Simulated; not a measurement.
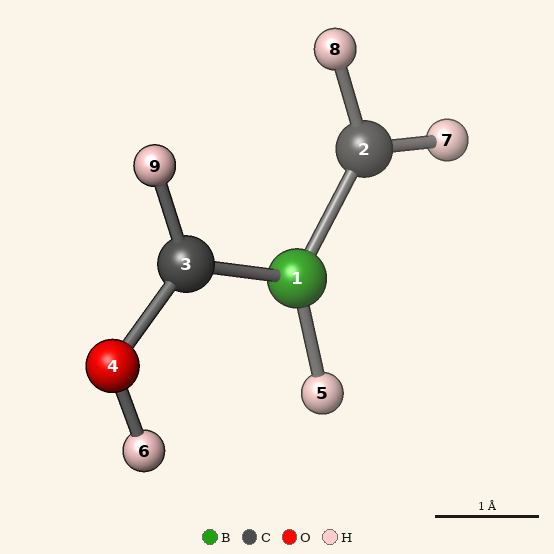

Orthographic view. Distant atoms are faded towards the background colour. The geometry was computed by an optimisation with PBE-D4/def2-SVP. No frequency run is at hand to confirm it as a minimum.

Write a Z-matrix (Å, degrees) in the order of the atom numbers, with these reference atoms: 2 to 1; 3 to 1, 2; 4 to 3, 1, 2; 5 to 1, 2, 3; 6 to 4, 3, 1; 7 to 2, 1, 5; 8 to 2, 7, 1; 9 to 3, 4, 6.

```
B  
C    1   1.476
C    1   1.516   2   115.0
O    3   1.325   1   125.5   2  -179.7
H    1   1.228   2   126.6   3  -179.9
H    4   0.984   3   107.1   1    -0.1
H    2   1.105   1   124.9   5     0.0
H    2   1.106   7   113.0   1  -179.9
H    3   1.109   4   109.9   6  -179.9
```

The calculation behind this (9 atoms in its input) took 44 s of wall time on 2 threads of Arm Neoverse V2. The host was shared with other jobs. The program was a development build.
